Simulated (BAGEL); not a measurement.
# CASSCF(9,8)/pcseg-1 (density fitting with svp-jkfit, 4 states averaged) run of AlBrF (SMILES [F][Al][Br])

Aim: the energy difference between two shapes of AlBrF at CASSCF(9,8)/pcseg-1 (density fitting with svp-jkfit, 4 states averaged), from 2 runs. 

The results are computed with BAGEL 1.2.2.

12 further runs of the same task are left out: 7 for a known fault of the program, 3 that didn't finish, 2 set aside as unsound or not needed.

### Step 1. Starting point

AlBrF: 3 atoms, total charge 0, spin state doublet. As SMILES, `[F][Al][Br]`. Geometry: relaxed at PBE0-D4/def2-TZVP.

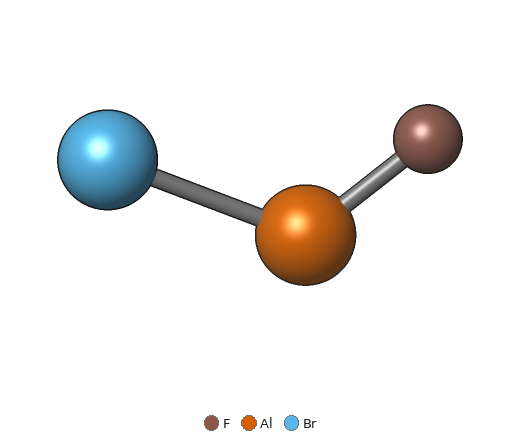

The structure, seen from a chosen angle (fluorine brown, aluminium orange, bromine blue).

### Step 2. The energy at CASSCF(9,8)/pcseg-1 (density fitting with svp-jkfit, 4 states averaged)

File input.json:

```json
{ "bagel" : [

{
  "title" : "molecule",
  "basis" : "pcseg-1.json",
  "df_basis" : "svp-jkfit",
  "angstrom" : false,
  "geometry" : [
    { "atom" : "F", "xyz" : [ -2.11649326,  1.92109558, -0.96470519 ] },
    { "atom" : "Al", "xyz" : [ -0.83147949, -0.88476977, -0.54575290 ] },
    { "atom" : "Br", "xyz" : [  2.92718577, -1.15878006,  1.48570268 ] }
  ]
},
{ "title" : "hf", "charge" : 1 },
{ "title" : "casscf", "nstate" : 4, "nact" : 8, "nclosed" : 24, "nspin" : 1, "maxiter" : 200, "natocc" : true },
{ "title" : "print", "file" : "orbitals.molden", "orbitals" : true }

]}
```

The basis set pcseg-1 is read from a file made from the Basis Set Exchange's data (not shown).

Command:

```console
$ BAGEL_NUM_THREADS=1 BAGEL input.json > input.out
```

Output:

```text
* using 1 threads per process

  ===============================================================
  ===============================================================

  *** Geometry ***

  { "atom" : "F", "xyz" : [     -2.116493,      1.921096,     -0.964705 ] },
  { "atom" : "Al", "xyz" : [     -0.831479,     -0.884770,     -0.545753 ] },
  { "atom" : "Br", "xyz" : [      2.927186,     -1.158780,      1.485703 ] },

  Number of auxiliary basis functions:      471

  Since a DF basis is specified, we compute 2- and 3-index integrals:
    o Being stored without compression. Storage requirement is 0.013 GB

  Number of basis functions:       59
  Number of electrons      :       57

    * METHOD: MOLECULE                             0.18

  *** RHF ***

  === Nuclear Repulsion ===
   193.0809176073

      * DIIS with orbital gradients will be used.

  === RHF iteration (pcseg-1.json) ===
      0      -2913.01183858          0.02322301           0.05
      1      -2913.09217836          0.01843409           0.05
      2      -2913.17820186          0.00106197           0.05
      3      -2913.17905401          0.00037630           0.05
      4      -2913.17919330          0.00014060           0.05
      5      -2913.17923284          0.00006455           0.05
      6      -2913.17924367          0.00002438           0.05
      7      -2913.17924522          0.00000621           0.05
      8      -2913.17924528          0.00000264           0.05
      9      -2913.17924529          0.00000124           0.05
     10      -2913.17924529          0.00000038           0.05
     11      -2913.17924529          0.00000013           0.05
     12      -2913.17924529          0.00000005           0.05
     13      -2913.17924529          0.00000003           0.05
     14      -2913.17924529          0.00000001           0.05
     15      -2913.17924529          0.00000001           0.05
    * SCF iteration converged.

    * Permanent dipole moment:
           (    1.947467,     1.694201,     1.239111) a.u.

    * METHOD: HF                                   0.95

  ---------------------------
      CASSCF calculation
  ---------------------------

    * nstate   :      4
    * nclosed  :     24
    * nact     :      8
    * nvirt    :     27
  === CASSCF iteration (pcseg-1.json) ===

    * Using the second-order algorithm

      0  0     -2913.50084095     1.38e-02      0.16
      0  1     -2913.36794651     0.00e+00      0.16
      0  2     -2913.29742690     0.00e+00      0.16
      0  3     -2913.29403322     0.00e+00      0.16

      1  0     -2913.51007140     1.49e-03      0.34
      1  1     -2913.38123098     0.00e+00      0.34
      1  2     -2913.35484377     0.00e+00      0.34
      1  3     -2913.35082945     0.00e+00      0.34

      2  0     -2913.52159217     3.91e-04      0.33
      2  1     -2913.38701740     0.00e+00      0.33
      2  2     -2913.36284486     0.00e+00      0.33
      2  3     -2913.35912962     0.00e+00      0.33

      3  0     -2913.52510489     2.33e-04      0.32
      3  1     -2913.39040299     0.00e+00      0.32
      3  2     -2913.36303172     0.00e+00      0.32
      3  3     -2913.36042074     0.00e+00      0.32

      4  0     -2913.52667107     1.89e-04      0.33
      4  1     -2913.39270547     0.00e+00      0.33
      4  2     -2913.36278931     0.00e+00      0.33
      4  3     -2913.36144466     0.00e+00      0.33

      5  0     -2913.52743161     1.65e-04      0.33
      5  1     -2913.39413686     0.00e+00      0.33
      5  2     -2913.36302630     0.00e+00      0.33
      5  3     -2913.36252130     0.00e+00      0.33

      6  0     -2913.52820208     2.15e-04      0.31
      6  1     -2913.39573549     0.00e+00      0.31
      6  2     -2913.36573634     0.00e+00      0.31
      6  3     -2913.36418238     0.00e+00      0.31

      7  0     -2913.52893420     1.90e-04      0.32
      7  1     -2913.39765682     0.00e+00      0.32
      7  2     -2913.36936119     0.00e+00      0.32
      7  3     -2913.36622621     0.00e+00      0.32

      8  0     -2913.52834354     1.13e-04      0.31
      8  1     -2913.39817526     0.00e+00      0.31
      8  2     -2913.37036112     0.00e+00      0.31
      8  3     -2913.36711044     0.00e+00      0.31

      9  0     -2913.52767786     7.71e-05      0.33
      9  1     -2913.39846182     0.00e+00      0.33
      9  2     -2913.37079453     0.00e+00      0.33
      9  3     -2913.36759413     0.00e+00      0.33

     10  0     -2913.52712682     5.58e-05      0.33
     10  1     -2913.39865870     0.00e+00      0.33
     10  2     -2913.37109156     0.00e+00      0.33
     10  3     -2913.36793108     0.00e+00      0.33

     11  0     -2913.52669564     4.07e-05      0.34
     11  1     -2913.39878950     0.00e+00      0.34
     11  2     -2913.37130306     0.00e+00      0.34
     11  3     -2913.36816948     0.00e+00      0.34

     12  0     -2913.52637002     2.96e-05      0.33
     12  1     -2913.39887542     0.00e+00      0.33
     12  2     -2913.37145444     0.00e+00      0.33
     12  3     -2913.36833694     0.00e+00      0.33

     13  0     -2913.52612981     2.14e-05      0.34
     13  1     -2913.39893204     0.00e+00      0.34
     13  2     -2913.37156265     0.00e+00      0.34
     13  3     -2913.36845374     0.00e+00      0.34

     14  0     -2913.52595529     1.54e-05      0.32
     14  1     -2913.39896966     0.00e+00      0.32
     14  2     -2913.37163986     0.00e+00      0.32
     14  3     -2913.36853492     0.00e+00      0.32

     15  0     -2913.52582970     1.10e-05      0.33
     15  1     -2913.39899492     0.00e+00      0.33
     15  2     -2913.37169489     0.00e+00      0.33
     15  3     -2913.36859135     0.00e+00      0.33

     16  0     -2913.52573981     7.91e-06      0.33
     16  1     -2913.39901205     0.00e+00      0.33
     16  2     -2913.37173411     0.00e+00      0.33
     16  3     -2913.36863065     0.00e+00      0.33

     17  0     -2913.52567564     5.67e-06      0.33
     17  1     -2913.39902377     0.00e+00      0.33
     17  2     -2913.37176206     0.00e+00      0.33
     17  3     -2913.36865812     0.00e+00      0.33

     18  0     -2913.52562989     4.06e-06      0.33
     18  1     -2913.39903186     0.00e+00      0.33
     18  2     -2913.37178200     0.00e+00      0.33
     18  3     -2913.36867739     0.00e+00      0.33

     19  0     -2913.52559726     2.91e-06      0.36
     19  1     -2913.39903748     0.00e+00      0.36
     19  2     -2913.37179623     0.00e+00      0.36
     19  3     -2913.36869096     0.00e+00      0.36

     20  0     -2913.52557399     2.09e-06      0.35
     20  1     -2913.39904140     0.00e+00      0.35
     20  2     -2913.37180641     0.00e+00      0.35
     20  3     -2913.36870055     0.00e+00      0.35

     21  0     -2913.52555738     1.50e-06      0.34
     21  1     -2913.39904416     0.00e+00      0.34
     21  2     -2913.37181368     0.00e+00      0.34
     21  3     -2913.36870736     0.00e+00      0.34

     22  0     -2913.52554550     1.08e-06      0.33
     22  1     -2913.39904609     0.00e+00      0.33
     22  2     -2913.37181889     0.00e+00      0.33
     22  3     -2913.36871220     0.00e+00      0.33

     23  0     -2913.52553701     7.81e-07      0.34
     23  1     -2913.39904746     0.00e+00      0.34
     23  2     -2913.37182263     0.00e+00      0.34
     23  3     -2913.36871565     0.00e+00      0.34

     24  0     -2913.52553093     5.63e-07      0.34
     24  1     -2913.39904843     0.00e+00      0.34
     24  2     -2913.37182531     0.00e+00      0.34
     24  3     -2913.36871812     0.00e+00      0.34

     25  0     -2913.52552657     4.07e-07      0.34
     25  1     -2913.39904912     0.00e+00      0.34
     25  2     -2913.37182723     0.00e+00      0.34
     25  3     -2913.36871988     0.00e+00      0.34

     26  0     -2913.52552344     2.94e-07      0.38
     26  1     -2913.39904960     0.00e+00      0.38
     26  2     -2913.37182861     0.00e+00      0.38
     26  3     -2913.36872115     0.00e+00      0.38

     27  0     -2913.52552119     2.13e-07      0.34
     27  1     -2913.39904995     0.00e+00      0.34
     27  2     -2913.37182960     0.00e+00      0.34
     27  3     -2913.36872206     0.00e+00      0.34

     28  0     -2913.52551958     1.54e-07      0.33
     28  1     -2913.39905020     0.00e+00      0.33
     28  2     -2913.37183032     0.00e+00      0.33
     28  3     -2913.36872271     0.00e+00      0.33

     29  0     -2913.52551842     1.12e-07      0.34
     29  1     -2913.39905037     0.00e+00      0.34
     29  2     -2913.37183083     0.00e+00      0.34
     29  3     -2913.36872318     0.00e+00      0.34

     30  0     -2913.52551759     8.13e-08      0.33
     30  1     -2913.39905050     0.00e+00      0.33
     30  2     -2913.37183121     0.00e+00      0.33
     30  3     -2913.36872352     0.00e+00      0.33

     31  0     -2913.52551698     5.91e-08      0.33
     31  1     -2913.39905059     0.00e+00      0.33
     31  2     -2913.37183147     0.00e+00      0.33
     31  3     -2913.36872377     0.00e+00      0.33

     32  0     -2913.52551655     4.30e-08      0.32
     32  1     -2913.39905065     0.00e+00      0.32
     32  2     -2913.37183167     0.00e+00      0.32
     32  3     -2913.36872394     0.00e+00      0.32

     33  0     -2913.52551624     3.13e-08      0.34
     33  1     -2913.39905070     0.00e+00      0.34
     33  2     -2913.37183181     0.00e+00      0.34
     33  3     -2913.36872407     0.00e+00      0.34

     34  0     -2913.52551601     2.28e-08      0.32
     34  1     -2913.39905073     0.00e+00      0.32
     34  2     -2913.37183191     0.00e+00      0.32
     34  3     -2913.36872416     0.00e+00      0.32

     35  0     -2913.52551585     1.67e-08      0.32
     35  1     -2913.39905075     0.00e+00      0.32
     35  2     -2913.37183198     0.00e+00      0.32
     35  3     -2913.36872423     0.00e+00      0.32

     36  0     -2913.52551573     1.22e-08      0.32
     36  1     -2913.39905077     0.00e+00      0.32
     36  2     -2913.37183203     0.00e+00      0.32
     36  3     -2913.36872428     0.00e+00      0.32

     37  0     -2913.52551565     8.89e-09      0.32
     37  1     -2913.39905078     0.00e+00      0.32
     37  2     -2913.37183207     0.00e+00      0.32
     37  3     -2913.36872431     0.00e+00      0.32

    * Second-order optimization converged. *

     guess   0:   closed 1111....             open ....1...
     guess   1:   closed 1111....             open .....1..
     guess   2:   closed 111.1...             open ...1....
     guess   3:   closed 11.11...             open ..1.....

  === FCI iteration ===

      0  0     -2913.48318111     3.57e-03      0.00
      0  1     -2913.35724515     3.53e-03      0.00
      0  2     -2913.32656752     3.40e-03      0.00
      0  3     -2913.32459681     3.48e-03      0.00

      1  0     -2913.52317074     9.15e-04      0.00
      1  1     -2913.39606586     9.78e-04      0.00
      1  2     -2913.36656145     1.25e-03      0.00
      1  3     -2913.36383763     1.20e-03      0.00

      2  0     -2913.52532340     2.34e-04      0.00
      2  1     -2913.39865449     3.31e-04      0.00
      2  2     -2913.37113123     4.84e-04      0.00
      2  3     -2913.36815082     4.43e-04      0.00

      3  0     -2913.52549709     8.54e-05      0.00
      3  1     -2913.39899257     1.36e-04      0.00
      3  2     -2913.37176301     1.65e-04      0.00
      3  3     -2913.36868724     1.27e-04      0.00

      4  0     -2913.52551435     2.46e-05      0.00
      4  1     -2913.39904592     3.89e-05      0.00
      4  2     -2913.37182648     4.84e-05      0.00
      4  3     -2913.36872022     3.12e-05      0.00

      5  0     -2913.52551556     6.82e-06      0.00
      5  1     -2913.39904991     1.35e-05      0.00
      5  2     -2913.37183147     1.33e-05      0.00
      5  3     -2913.36872316     1.29e-05      0.00

      6  0     -2913.52551564     1.48e-06      0.00
      6  1     -2913.39905065     6.74e-06      0.00
      6  2     -2913.37183197     4.77e-06      0.00
      6  3     -2913.36872406     8.64e-06      0.00

      7  0     -2913.52551564     3.81e-07      0.00
      7  1     -2913.39905077     2.30e-06      0.00
      7  2     -2913.37183206     2.13e-06      0.00
      7  3     -2913.36872428     3.50e-06      0.00

      8  0     -2913.52551565     8.79e-08      0.01
      8  1     -2913.39905078     5.99e-07      0.00
      8  2     -2913.37183207     7.75e-07      0.00
      8  3     -2913.36872431     9.98e-07      0.00

      9  0     -2913.52551565     1.89e-08      0.01
      9  1     -2913.39905078     1.67e-07      0.00
      9  2     -2913.37183207     2.40e-07      0.00
      9  3     -2913.36872431     2.98e-07      0.00

     10  0     -2913.52551565     3.86e-09      0.01
     10  1     -2913.39905078     4.12e-08      0.00
     10  2     -2913.37183207     5.50e-08      0.00
     10  3     -2913.36872431     7.68e-08      0.00

     11  0     -2913.52551565     8.09e-10      0.01
     11  1     -2913.39905078     8.67e-09      0.00
     11  2     -2913.37183207     1.28e-08      0.00
     11  3     -2913.36872431     1.63e-08      0.00

     12  0     -2913.52551565     1.63e-10      0.01
     12  1     -2913.39905078     1.80e-09      0.00
     12  2     -2913.37183207     3.14e-09      0.00
     12  3     -2913.36872431     3.61e-09      0.00

     13  0 *   -2913.52551565     3.10e-11      0.01
     13  1     -2913.39905078     4.02e-10      0.00
     13  2     -2913.37183207     7.99e-10      0.00
     13  3     -2913.36872431     8.66e-10      0.00

     14  0 *   -2913.52551565     2.91e-11      0.01
     14  1 *   -2913.39905078     7.62e-11      0.00
     14  2     -2913.37183207     1.85e-10      0.00
     14  3     -2913.36872431     1.75e-10      0.00

     15  0 *   -2913.52551565     2.88e-11      0.00
     15  1 *   -2913.39905078     2.68e-11      0.00
     15  2 *   -2913.37183207     4.08e-11      0.00
     15  3 *   -2913.36872431     3.78e-11      0.00

     * ci vector, state   0, <S^2> = 0.7500
       2222a...    -0.9740925518
       2222..a.     0.0976898354
       22b2aa..     0.0846180591
       2.22a.2.    -0.0519063682
       2a22.2..     0.0501115914

     * ci vector, state   1, <S^2> = 0.7500
       2222.a..    -0.9367925170
       22a22...     0.2490132895
       2a22ab..     0.1124268024
       2b22aa..    -0.0890569849
       2.222a..     0.0764630830
       22a2.2..    -0.0591866254
       222aab..    -0.0511840011

     * ci vector, state   2, <S^2> = 0.7500
       222a2...    -0.9582510041
       222a.2..     0.2040348841
       2a2ab2..     0.0627657791
       2b2aa2..    -0.0626668426
       22b2aa..     0.0604600979

     * ci vector, state   3, <S^2> = 0.7500
       22a22...     0.9275765131
       2222.a..     0.2505210373
       22a2.2..    -0.1987465448
       2b22aa..     0.0596516861
       2aa2b2..    -0.0540608717
       22.22a..     0.0537615102
       2ba2a2..     0.0519058791

    * METHOD: CASSCF                              12.66

    * METHOD: PRINT                                0.01

  ===============================================================
```

Run time: 14 s. Hardware: 1 thread of Intel Xeon Platinum 8488C (Sapphire Rapids), shared host; peak memory 0.14 GiB.

The roots found:

```
excited state  energy (eV)
            1        3.441
            2        4.182
            3        4.267
```

(Part 1 of 2 ends here.)
